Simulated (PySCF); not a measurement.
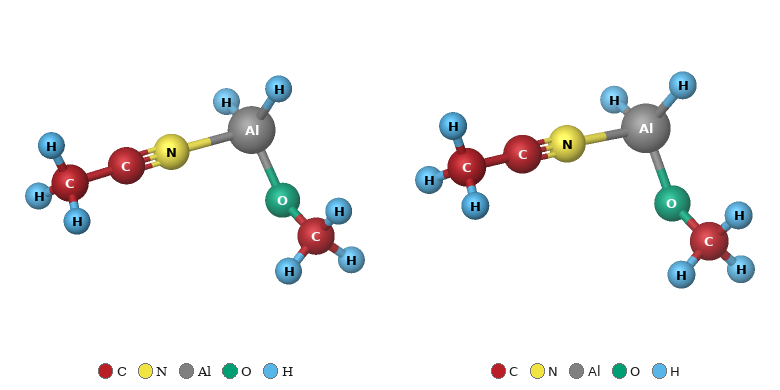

The same structure drawn twice, from different directions.

The computed structure is the end point of a PBE0-D3(BJ)/def2-SVP optimisation. No frequency run is at hand to confirm it as a minimum.

Question: Give the formula.

Answer: C₃H₈AlNO, 14 atoms: 3 carbon, 8 hydrogen, 1 aluminium, 1 nitrogen and 1 oxygen.

Question: Count the bonded pairs by element.

Answer: 6 C–H, 2 Al–H, 1 C–C, 1 C–N, 1 Al–N, 1 Al–O, 1 C–O.

The parts below concern this one geometry. Atoms keep their numbers from picture to picture.

### Symmetry

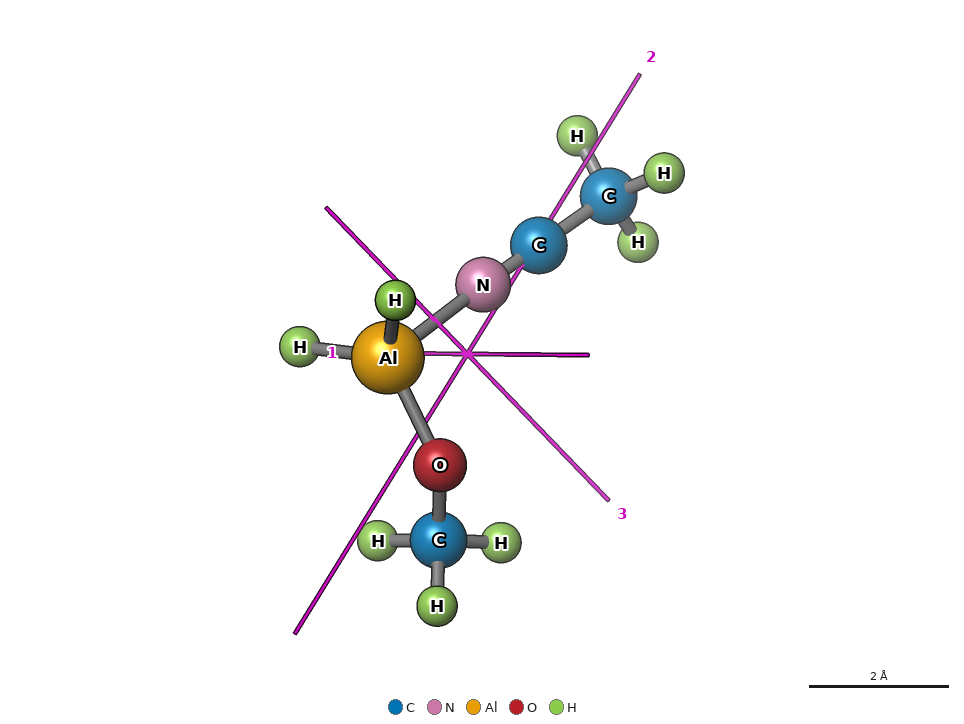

The three principal axes of inertia are drawn and numbered. Distant atoms are faded towards the background colour. No frequency run is at hand to confirm it as a minimum. Masses are those of the most abundant isotopes; constants are for the rigid equilibrium geometry.

Question: Which line is the a axis (least moment of inertia), which b and which c?

Answer: a is line 2, b is line 3, c is line 1; the moments are 94.5, 419, 491 u Å².

Question: What kind of rotor is it, and what are its rotational constants in GHz?

Answer: An asymmetric top (C1): A = 5.35, B = 1.21, C = 1.03 GHz. Ray's parameter κ is −0.92, close to the prolate limit.

### Core levels

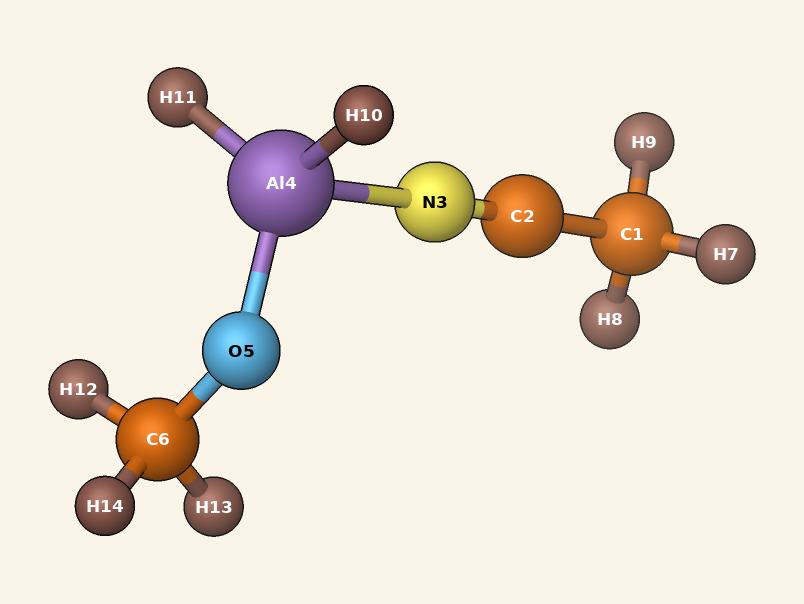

No frequency run is at hand to confirm it as a minimum. Method: delta-SCF UKS SCAN, pcX-2 on the ionised atom, pcseg-1 elsewhere, spin-free X2C (PySCF 2.14.0).

Give the core-electron binding energies (to vacuum; p and d levels without spin–orbit splitting) of C1 1s, C2 1s, N3 1s, Al4 1s, Al4 2p, O5 1s, C6 1s.

| atom | level | binding energy (eV) |
| --- | --- | --- |
| C1 | 1s | 293.6 |
| C2 | 1s | 293.4 |
| N3 | 1s | 406.5 |
| Al4 | 1s | 1565.7 |
| Al4 | 2p | 79.2 |
| O5 | 1s | 536.2 |
| C6 | 1s | 291.4 |

### Excitation

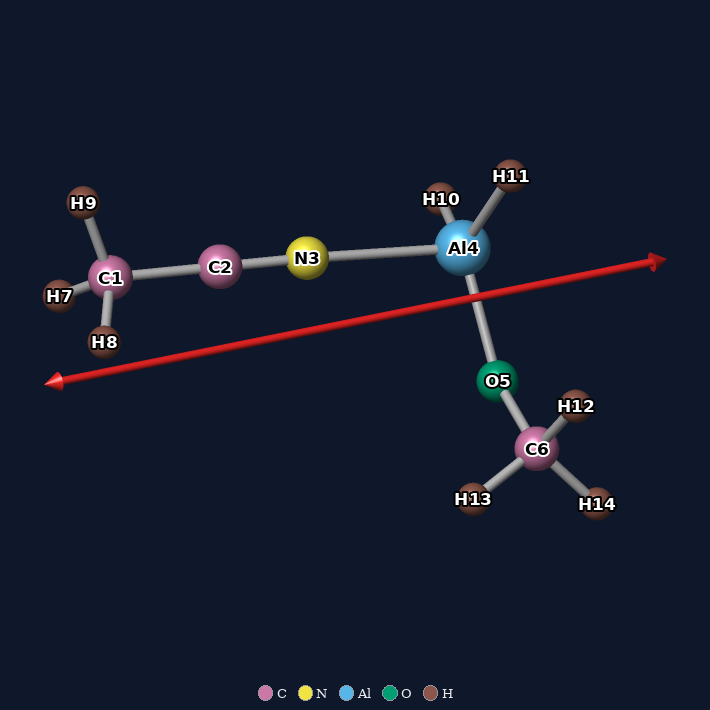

The double arrow shows the direction of the transition dipole to excited singlet state 6 (its length means nothing). No frequency run is at hand to confirm it as a minimum. Level of theory: TDDFT PBE0/def2-SVPD, vertical, gas phase, core orbitals frozen in the response (PySCF 2.14.0).

Question: How is the transition polarised?

Answer: Nearly parallel to the C1–C2 bond.

Question: Give its energy, strength and character.

Answer: 5.74 eV (216 nm), oscillator strength 0.064, mainly HOMO−2 → LUMO+1 (weight 0.89); transition dipole 1.72 D.

### Polarisability

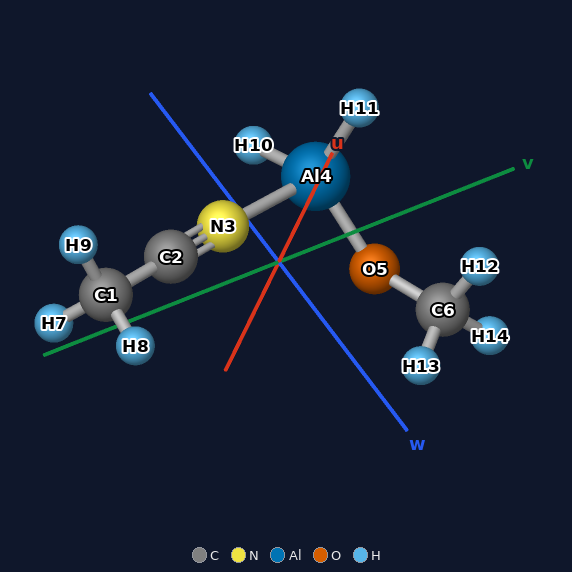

The lines u, v and w are the principal axes of the static dipole polarisability. No frequency run is at hand to confirm it as a minimum. Level of theory: PBE0/def2-SVPD (PySCF 2.14.0).

Question: Along which axis is the molecule most polarisable, and along which least?

Answer: Most along v (nearly parallel to the N3–Al4 bond), least along u.

Question: Give the three principal values.

Answer: u 65.1, v 97.5, w 73.7 bohr³; mean 78.8, anisotropy 29.1 bohr³.

Cost: 3 timed runs behind this (inputs of 14 atoms) needed 50 s to 3.8 min of wall time each, on one thread (processor not recorded). For example: TDDFT PBE0/def2-SVPD, 2.4 min; PBE0-D3(BJ)/def2-SVP geometry optimisation, 3.8 min. Each time covers all that its run computed.
